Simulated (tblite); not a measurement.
Geometry relaxation of C$_{3}$H$_{11}$NSi$_{2}$ (part 2 of 2)

Continued. System: C$_{3}$H$_{11}$NSi$_{2}$, SMILES N[Si@@H]([SiH3])C1CC1. Method: GFN2-xTB geometry optimisation, gas phase (tblite 0.8.0). 

Geometry of the input (Å):
```
N  -0.5066  1.3505  -1.3334
Si -0.6429  0.7150  0.3292
Si -2.3895  -0.6424  0.4810
C  0.8835  -0.2814  0.6830
C  1.4587  -1.1668  -0.3847
C  2.1624  0.1158  0.0160
H  -1.3032  2.0351  -1.4762
H  0.4173  1.8595  -1.3575
H  -0.8329  1.7974  1.3188
H  -3.4663  -0.1533  -0.4237
H  -2.0602  -2.0164  0.1274
H  -2.8605  -0.5972  1.8854
H  0.9139  -0.7423  1.7081
H  2.0119  -2.0786  -0.1041
H  0.9119  -1.1235  -1.3539
H  2.1528  0.9715  -0.6647
H  3.1424  -0.0309  0.5395
```

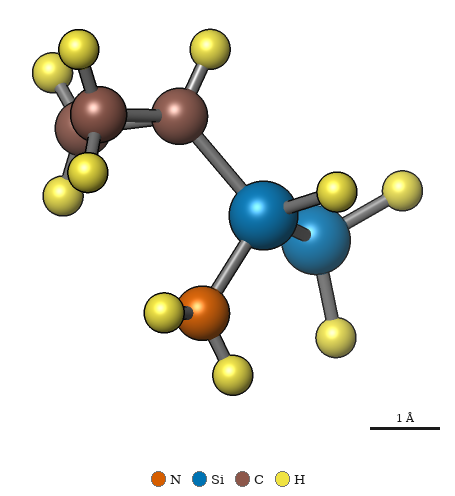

*The geometry at step 49 of the log (ball-and-stick view, seen at a tilt).*

**Trajectory as extended XYZ, continued**
```
17
Properties=species:S:1:pos:R:3:forces:R:3 step=33 energy=-500.20070
N    -0.5251    1.3980   -1.1966    0.0090   0.0090   0.0070
Si   -0.6372    0.7514    0.4035   -0.0560   0.0200  -0.0090
Si   -2.4798   -0.6335    0.4668   -0.0360  -0.0140   0.0070
C     0.9505   -0.2274    0.6845   -0.0100  -0.0130   0.0040
C     1.4927   -1.1140   -0.3994    0.0300  -0.0050  -0.0110
C     2.2519    0.1025    0.0167    0.0190  -0.0190  -0.0310
H    -1.3128    1.8931   -1.5825    0.0050  -0.0250   0.0100
H     0.3271    1.8592   -1.4744   -0.0100   0.0090  -0.0130
H    -0.6541    1.8057    1.4493    0.0270  -0.0040  -0.0060
H    -3.5853   -0.2110   -0.4041    0.0390   0.0000   0.0060
H    -2.1769   -2.0218    0.1026   -0.0240   0.0130   0.0000
H    -3.0576   -0.6868    1.8158    0.0160   0.0010  -0.0210
H     1.0544   -0.6254    1.6873   -0.0160  -0.0160   0.0350
H     1.8862   -2.0841   -0.1318    0.0030  -0.0060   0.0080
H     1.0035   -1.0985   -1.3621   -0.0080   0.0160   0.0150
H     2.2928    0.9353   -0.6688   -0.0030   0.0180   0.0080
H     3.1626   -0.0306    0.5831    0.0150   0.0160  -0.0120
17
Properties=species:S:1:pos:R:3:forces:R:3 step=35 energy=-500.20136
N    -0.5273    1.3936   -1.1948    0.0010   0.0040   0.0040
Si   -0.6368    0.7532    0.4073   -0.0050  -0.0400   0.0160
Si   -2.4818   -0.6315    0.4672    0.0060  -0.0030   0.0000
C     0.9533   -0.2274    0.6871    0.0090  -0.0160  -0.0030
C     1.4954   -1.1131   -0.3985    0.0170  -0.0050  -0.0090
C     2.2556    0.1022    0.0178    0.0040  -0.0070  -0.0210
H    -1.3211    1.8778   -1.5802   -0.0190  -0.0090  -0.0090
H     0.3180    1.8619   -1.4804    0.0130   0.0090  -0.0010
H    -0.6536    1.8075    1.4530    0.0290  -0.0030  -0.0110
H    -3.5792   -0.2007   -0.4072    0.0130   0.0040  -0.0100
H    -2.1832   -2.0195    0.0989   -0.0210   0.0110   0.0010
H    -3.0653   -0.6865    1.8121    0.0090   0.0010   0.0000
H     1.0599   -0.6301    1.6886   -0.0280   0.0100   0.0170
H     1.8893   -2.0838   -0.1333   -0.0030  -0.0030   0.0130
H     1.0049   -1.0958   -1.3603   -0.0080   0.0140   0.0080
H     2.2962    0.9345   -0.6685   -0.0100   0.0210   0.0140
H     3.1687   -0.0303    0.5814   -0.0060   0.0110  -0.0100
17
Properties=species:S:1:pos:R:3:forces:R:3 step=37 energy=-500.20177
N    -0.5285    1.3914   -1.1934   -0.0050   0.0040   0.0090
Si   -0.6370    0.7517    0.4097    0.0470  -0.0320  -0.0010
Si   -2.4827   -0.6306    0.4675    0.0190   0.0090  -0.0030
C     0.9554   -0.2287    0.6883    0.0120  -0.0060  -0.0030
C     1.4982   -1.1131   -0.3986   -0.0100  -0.0050   0.0040
C     2.2579    0.1016    0.0169   -0.0130   0.0150   0.0140
H    -1.3267    1.8685   -1.5791   -0.0100  -0.0090  -0.0100
H     0.3134    1.8639   -1.4833    0.0000   0.0000   0.0140
H    -0.6516    1.8080    1.4537    0.0260  -0.0090  -0.0120
H    -3.5742   -0.1944   -0.4097   -0.0070   0.0090  -0.0200
H    -2.1880   -2.0173    0.0969   -0.0150  -0.0120  -0.0040
H    -3.0685   -0.6861    1.8101    0.0000   0.0010   0.0180
H     1.0606   -0.6321    1.6905   -0.0170   0.0200  -0.0100
H     1.8911   -2.0839   -0.1332    0.0000  -0.0060   0.0030
H     1.0050   -1.0932   -1.3587   -0.0050   0.0000  -0.0040
H     2.2971    0.9358   -0.6673   -0.0150   0.0150   0.0100
H     3.1716   -0.0294    0.5797   -0.0060   0.0050  -0.0050
17
Properties=species:S:1:pos:R:3:forces:R:3 step=40 energy=-500.20250
N    -0.5306    1.3889   -1.1900   -0.0060  -0.0010  -0.0030
Si   -0.6315    0.7460    0.4127    0.0100   0.0330  -0.0250
Si   -2.4821   -0.6284    0.4677   -0.0070   0.0050  -0.0030
C     0.9596   -0.2321    0.6904   -0.0060   0.0090   0.0070
C     1.5015   -1.1136   -0.3981   -0.0100   0.0070   0.0030
C     2.2595    0.1026    0.0175   -0.0050   0.0090   0.0150
H    -1.3363    1.8519   -1.5782    0.0120  -0.0130   0.0000
H     0.3056    1.8679   -1.4865   -0.0170  -0.0070   0.0260
H    -0.6437    1.8074    1.4523    0.0240  -0.0200  -0.0080
H    -3.5655   -0.1827   -0.4166    0.0000   0.0050   0.0010
H    -2.1991   -2.0164    0.0931   -0.0070  -0.0150  -0.0020
H    -3.0721   -0.6848    1.8093    0.0030   0.0060  -0.0010
H     1.0586   -0.6342    1.6932    0.0230   0.0030   0.0000
H     1.8947   -2.0847   -0.1330    0.0040   0.0060  -0.0170
H     1.0039   -1.0896   -1.3559    0.0060  -0.0230  -0.0080
H     2.2945    0.9401   -0.6633   -0.0220   0.0010   0.0040
H     3.1761   -0.0263    0.5755   -0.0010  -0.0050   0.0120
17
Properties=species:S:1:pos:R:3:forces:R:3 step=42 energy=-500.20281
N    -0.5323    1.3875   -1.1883   -0.0010  -0.0140  -0.0200
Si   -0.6281    0.7454    0.4134   -0.0360   0.0060   0.0000
Si   -2.4821   -0.6269    0.4673   -0.0040  -0.0070  -0.0040
C     0.9616   -0.2326    0.6918   -0.0100   0.0030   0.0050
C     1.5024   -1.1132   -0.3977    0.0050   0.0080  -0.0020
C     2.2602    0.1038    0.0189    0.0010  -0.0060  -0.0070
H    -1.3406    1.8427   -1.5785   -0.0060  -0.0010  -0.0080
H     0.3007    1.8694   -1.4868    0.0070   0.0080   0.0140
H    -0.6379    1.8061    1.4520    0.0210  -0.0050   0.0060
H    -3.5626   -0.1768   -0.4197    0.0070   0.0030   0.0110
H    -2.2051   -2.0171    0.0911   -0.0080   0.0080   0.0030
H    -3.0750   -0.6842    1.8085    0.0090   0.0090  -0.0150
H     1.0607   -0.6342    1.6942    0.0230  -0.0060   0.0120
H     1.8960   -2.0848   -0.1344    0.0060   0.0140  -0.0120
H     1.0044   -1.0896   -1.3556    0.0070  -0.0160   0.0010
H     2.2926    0.9420   -0.6612   -0.0150  -0.0020   0.0050
H     3.1781   -0.0254    0.5749   -0.0080  -0.0020   0.0100
17
Properties=species:S:1:pos:R:3:forces:R:3 step=44 energy=-500.20314
N    -0.5346    1.3844   -1.1879    0.0030  -0.0220  -0.0190
Si   -0.6269    0.7450    0.4142   -0.0270  -0.0330   0.0200
Si   -2.4826   -0.6255    0.4666    0.0040  -0.0090  -0.0060
C     0.9632   -0.2328    0.6937   -0.0050  -0.0090  -0.0020
C     1.5037   -1.1121   -0.3974    0.0050  -0.0010  -0.0020
C     2.2612    0.1047    0.0200   -0.0070  -0.0030  -0.0090
H    -1.3463    1.8317   -1.5794   -0.0120   0.0100  -0.0170
H     0.2952    1.8714   -1.4857    0.0160   0.0180   0.0020
H    -0.6300    1.8041    1.4524    0.0110   0.0150   0.0190
H    -3.5586   -0.1694   -0.4223   -0.0010   0.0030   0.0080
H    -2.2122   -2.0168    0.0889   -0.0040   0.0130   0.0040
H    -3.0779   -0.6827    1.8063    0.0070   0.0100  -0.0090
H     1.0653   -0.6345    1.6961    0.0100  -0.0060   0.0020
H     1.8983   -2.0838   -0.1368    0.0140   0.0070   0.0030
H     1.0057   -1.0908   -1.3553    0.0020   0.0030   0.0040
H     2.2897    0.9441   -0.6586    0.0000   0.0000   0.0020
H     3.1798   -0.0249    0.5753   -0.0150   0.0040   0.0010
17
Properties=species:S:1:pos:R:3:forces:R:3 step=47 energy=-500.20346
N    -0.5354    1.3800   -1.1905    0.0020  -0.0060   0.0090
Si   -0.6278    0.7421    0.4142    0.0170   0.0050   0.0010
Si   -2.4824   -0.6257    0.4655   -0.0070   0.0030  -0.0030
C     0.9629   -0.2351    0.6952   -0.0010  -0.0120  -0.0040
C     1.5046   -1.1119   -0.3971    0.0020  -0.0090  -0.0020
C     2.2595    0.1057    0.0205   -0.0090   0.0060   0.0000
H    -1.3495    1.8257   -1.5813    0.0200  -0.0040  -0.0060
H     0.2928    1.8750   -1.4822   -0.0150   0.0030   0.0050
H    -0.6220    1.8030    1.4525   -0.0020   0.0020   0.0030
H    -3.5545   -0.1637   -0.4238   -0.0150   0.0040   0.0020
H    -2.2179   -2.0165    0.0879    0.0030  -0.0090  -0.0030
H    -3.0762   -0.6793    1.8049   -0.0040   0.0080   0.0050
H     1.0675   -0.6364    1.6978    0.0010  -0.0050  -0.0070
H     1.9030   -2.0820   -0.1382    0.0150  -0.0060   0.0080
H     1.0055   -1.0921   -1.3544   -0.0020   0.0080  -0.0020
H     2.2845    0.9466   -0.6560    0.0070   0.0050  -0.0060
H     3.1786   -0.0232    0.5749   -0.0110   0.0080   0.0000
17
Properties=species:S:1:pos:R:3:forces:R:3 step=49 energy=-500.20361
N    -0.5353    1.3776   -1.1913    0.0030   0.0080   0.0120
Si   -0.6272    0.7408    0.4146    0.0040   0.0220  -0.0050
Si   -2.4828   -0.6258    0.4647   -0.0080   0.0060   0.0010
C     0.9623   -0.2372    0.6953   -0.0020  -0.0020  -0.0020
C     1.5050   -1.1127   -0.3972    0.0070  -0.0010  -0.0040
C     2.2578    0.1065    0.0204    0.0030   0.0000  -0.0040
H    -1.3488    1.8241   -1.5829    0.0170  -0.0150   0.0040
H     0.2914    1.8770   -1.4803   -0.0090  -0.0040   0.0070
H    -0.6194    1.8031    1.4530   -0.0040  -0.0110  -0.0100
H    -3.5546   -0.1615   -0.4239   -0.0130   0.0000   0.0030
H    -2.2195   -2.0172    0.0876    0.0010  -0.0050  -0.0020
H    -3.0754   -0.6771    1.8049   -0.0050   0.0050   0.0020
H     1.0683   -0.6378    1.6978    0.0000  -0.0080   0.0000
H     1.9064   -2.0818   -0.1379    0.0070  -0.0010  -0.0010
H     1.0052   -1.0921   -1.3541    0.0010  -0.0030   0.0000
H     2.2829    0.9478   -0.6555   -0.0010   0.0020  -0.0060
H     3.1767   -0.0217    0.5748   -0.0010   0.0080   0.0050
17
Properties=species:S:1:pos:R:3:forces:R:3 step=51 energy=-500.20370
N    -0.5358    1.3755   -1.1903    0.0060   0.0080   0.0040
Si   -0.6263    0.7406    0.4159   -0.0080  -0.0020   0.0000
Si   -2.4838   -0.6249    0.4642   -0.0020   0.0030   0.0020
C     0.9629   -0.2385    0.6955    0.0010   0.0030  -0.0010
C     1.5063   -1.1130   -0.3975    0.0060   0.0030  -0.0010
C     2.2577    0.1071    0.0203    0.0060  -0.0010  -0.0030
H    -1.3497    1.8186   -1.5840   -0.0050  -0.0120   0.0020
H     0.2882    1.8785   -1.4795    0.0130   0.0000   0.0050
H    -0.6169    1.8027    1.4538   -0.0040  -0.0050  -0.0060
H    -3.5550   -0.1580   -0.4244   -0.0080  -0.0030   0.0050
H    -2.2220   -2.0171    0.0864   -0.0020   0.0090   0.0010
H    -3.0774   -0.6755    1.8041   -0.0030   0.0030   0.0000
H     1.0707   -0.6389    1.6980   -0.0050  -0.0070  -0.0020
H     1.9091   -2.0817   -0.1382    0.0040   0.0040  -0.0060
H     1.0058   -1.0918   -1.3540    0.0040  -0.0080   0.0010
H     2.2829    0.9489   -0.6553   -0.0050  -0.0030  -0.0040
H     3.1762   -0.0204    0.5752    0.0040   0.0070   0.0040
17
Properties=species:S:1:pos:R:3:forces:R:3 step=54 energy=-500.20389
N    -0.5351    1.3733   -1.1873    0.0060  -0.0020  -0.0090
Si   -0.6258    0.7391    0.4181    0.0050  -0.0380   0.0000
Si   -2.4866   -0.6222    0.4634   -0.0030   0.0000   0.0020
C     0.9642   -0.2407    0.6955    0.0060  -0.0010  -0.0010
C     1.5101   -1.1130   -0.3982   -0.0060   0.0000   0.0030
C     2.2585    0.1084    0.0196   -0.0050   0.0080   0.0130
H    -1.3520    1.8051   -1.5860   -0.0170   0.0010  -0.0080
H     0.2851    1.8816   -1.4766    0.0230   0.0080   0.0010
H    -0.6126    1.8008    1.4540   -0.0080   0.0110   0.0140
H    -3.5577   -0.1520   -0.4241   -0.0020  -0.0040   0.0040
H    -2.2276   -2.0151    0.0845   -0.0050   0.0160   0.0030
H    -3.0819   -0.6713    1.8026   -0.0020   0.0010   0.0020
H     1.0738   -0.6427    1.6975   -0.0060   0.0030  -0.0100
H     1.9155   -2.0808   -0.1402    0.0030   0.0000  -0.0020
H     1.0077   -1.0931   -1.3536    0.0080  -0.0040  -0.0070
H     2.2812    0.9504   -0.6558   -0.0040  -0.0040   0.0010
H     3.1762   -0.0159    0.5768    0.0060   0.0040  -0.0070
17
Properties=species:S:1:pos:R:3:forces:R:3 step=56 energy=-500.20406
N    -0.5322    1.3729   -1.1860    0.0020  -0.0070  -0.0080
Si   -0.6260    0.7360    0.4183    0.0090  -0.0120  -0.0060
Si   -2.4894   -0.6206    0.4630   -0.0070   0.0040   0.0060
C     0.9641   -0.2433    0.6948    0.0020  -0.0060   0.0010
C     1.5128   -1.1135   -0.3989   -0.0020  -0.0020   0.0000
C     2.2574    0.1101    0.0195   -0.0060   0.0040   0.0100
H    -1.3513    1.7975   -1.5885    0.0020   0.0050  -0.0080
H     0.2871    1.8850   -1.4720    0.0010   0.0050   0.0010
H    -0.6105    1.7992    1.4535   -0.0100   0.0010   0.0110
H    -3.5623   -0.1501   -0.4221    0.0020  -0.0030   0.0010
H    -2.2312   -2.0131    0.0842   -0.0060   0.0080   0.0020
H    -3.0828   -0.6667    1.8030   -0.0030  -0.0030   0.0050
H     1.0735   -0.6470    1.6959    0.0000   0.0070   0.0010
H     1.9222   -2.0798   -0.1417   -0.0010  -0.0030   0.0030
H     1.0093   -1.0957   -1.3538    0.0140   0.0010  -0.0120
H     2.2773    0.9514   -0.6569   -0.0040   0.0010   0.0060
H     3.1750   -0.0102    0.5778    0.0070   0.0000  -0.0130
17
Properties=species:S:1:pos:R:3:forces:R:3 step=58 energy=-500.20414
N    -0.5307    1.3730   -1.1867   -0.0010  -0.0030  -0.0040
Si   -0.6260    0.7347    0.4174   -0.0030   0.0160  -0.0030
Si   -2.4903   -0.6203    0.4634   -0.0020   0.0060   0.0060
C     0.9636   -0.2443    0.6945   -0.0030  -0.0030   0.0010
C     1.5130   -1.1139   -0.3991    0.0060  -0.0010  -0.0030
C     2.2563    0.1107    0.0200    0.0030  -0.0040  -0.0040
H    -1.3497    1.7982   -1.5896    0.0150   0.0010  -0.0030
H     0.2892    1.8860   -1.4704   -0.0100   0.0010   0.0020
H    -0.6117    1.7988    1.4537   -0.0080  -0.0140  -0.0020
H    -3.5642   -0.1514   -0.4210    0.0000   0.0000  -0.0010
H    -2.2314   -2.0124    0.0848   -0.0070   0.0000   0.0010
H    -3.0820   -0.6658    1.8041   -0.0040  -0.0030   0.0060
H     1.0724   -0.6478    1.6953    0.0030   0.0020   0.0090
H     1.9237   -2.0797   -0.1418   -0.0030  -0.0020   0.0020
H     1.0104   -1.0967   -1.3546    0.0140   0.0020  -0.0060
H     2.2757    0.9514   -0.6571   -0.0050   0.0040   0.0060
H     3.1747   -0.0087    0.5772    0.0050  -0.0020  -0.0090
17
Properties=species:S:1:pos:R:3:forces:R:3 step=61 energy=-500.20434
N    -0.5281    1.3696   -1.1872    0.0020   0.0000   0.0020
Si   -0.6251    0.7318    0.4171   -0.0130   0.0120   0.0030
Si   -2.4946   -0.6162    0.4654    0.0060  -0.0010   0.0010
C     0.9641   -0.2482    0.6944    0.0010   0.0090  -0.0030
C     1.5171   -1.1146   -0.4003    0.0060   0.0020   0.0010
C     2.2558    0.1123    0.0207    0.0110  -0.0080  -0.0150
H    -1.3481    1.7886   -1.5942    0.0050   0.0010  -0.0020
H     0.2883    1.8909   -1.4657   -0.0030  -0.0010  -0.0010
H    -0.6130    1.7946    1.4553   -0.0020  -0.0140  -0.0090
H    -3.5679   -0.1477   -0.4195   -0.0030   0.0080  -0.0010
H    -2.2386   -2.0080    0.0845   -0.0060  -0.0080   0.0030
H    -3.0861   -0.6622    1.8061   -0.0030  -0.0010   0.0050
H     1.0739   -0.6506    1.6957    0.0000  -0.0050  -0.0020
H     1.9301   -2.0795   -0.1428    0.0010   0.0020   0.0010
H     1.0180   -1.0985   -1.3579    0.0050   0.0030   0.0080
H     2.2707    0.9536   -0.6557   -0.0040   0.0060   0.0020
H     3.1767   -0.0038    0.5743   -0.0020  -0.0040   0.0050
17
Properties=species:S:1:pos:R:3:forces:R:3 step=63 energy=-500.20439
N    -0.5277    1.3682   -1.1866    0.0030  -0.0010   0.0010
Si   -0.6252    0.7311    0.4177    0.0000  -0.0080  -0.0030
Si   -2.4959   -0.6148    0.4657   -0.0020  -0.0050   0.0000
C     0.9648   -0.2491    0.6943    0.0040   0.0060  -0.0030
C     1.5191   -1.1147   -0.4006   -0.0010   0.0010   0.0020
C     2.2564    0.1126    0.0202    0.0030   0.0010  -0.0010
H    -1.3484    1.7832   -1.5958   -0.0040   0.0040  -0.0050
H     0.2867    1.8927   -1.4644    0.0040   0.0010  -0.0010
H    -0.6121    1.7927    1.4555   -0.0030  -0.0010   0.0020
H    -3.5689   -0.1447   -0.4194    0.0010   0.0070   0.0020
H    -2.2421   -2.0069    0.0841   -0.0050  -0.0060   0.0040
H    -3.0883   -0.6607    1.8062    0.0000   0.0000   0.0020
H     1.0750   -0.6520    1.6957   -0.0010  -0.0010  -0.0090
H     1.9328   -2.0792   -0.1433    0.0020   0.0000   0.0030
H     1.0203   -1.0987   -1.3581    0.0000   0.0020   0.0020
H     2.2692    0.9547   -0.6552    0.0000   0.0030   0.0000
H     3.1773   -0.0021    0.5741   -0.0010  -0.0040   0.0040
```

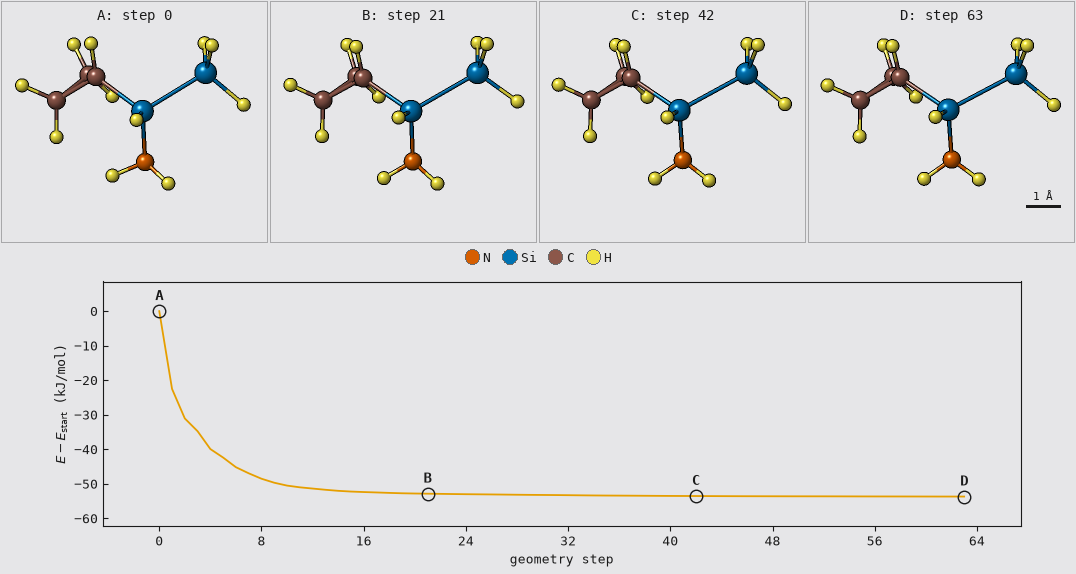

*Frames of the relaxation (ball-and-stick view, seen at a tilt) above the curves, on which the letters mark them (steps are counted from 0).*

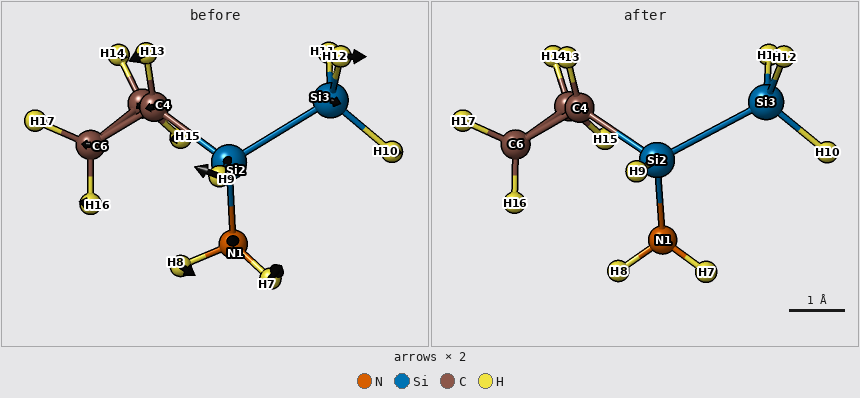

*Before (left) and after (right) the relaxation, at one scale (ball-and-stick view, seen at a tilt). The black arrows give the displacements, magnified 2 times.*

After 63 geometry steps the energy has fallen by 53.7 kJ/mol. Largest force component: 1.5 eV/Å at the start, 0.009 eV/Å at the end. The largest move after the best rigid fit is that of H7, 0.28 Å. Largest moves by element: H 0.28 Å, N 0.15 Å, Si 0.11 Å, C 0.09 Å. Among the contacts that change: Si2–Si3 2.217 → 2.305 Å, N1–Si2 1.785 → 1.729 Å, N1–H7 1.060 → 1.007 Å, C6–H17 1.121 → 1.081 Å. Among the angles that change: Si2–N1–H8 105.1° → 119.5°, Si2–N1–H7 107.3° → 118.9°, Si3–Si2–H9 107.5° → 114.2°. (Atoms are counted from 1 in the order of the input.)

**Results in brief**

- outcome: converged
- total energy: −500.2044 eV
- wall time: 0.53 s
- peak memory: 0.18 GiB

Hardware used: one thread of Intel Xeon Platinum 8375C. The host was shared with other jobs.
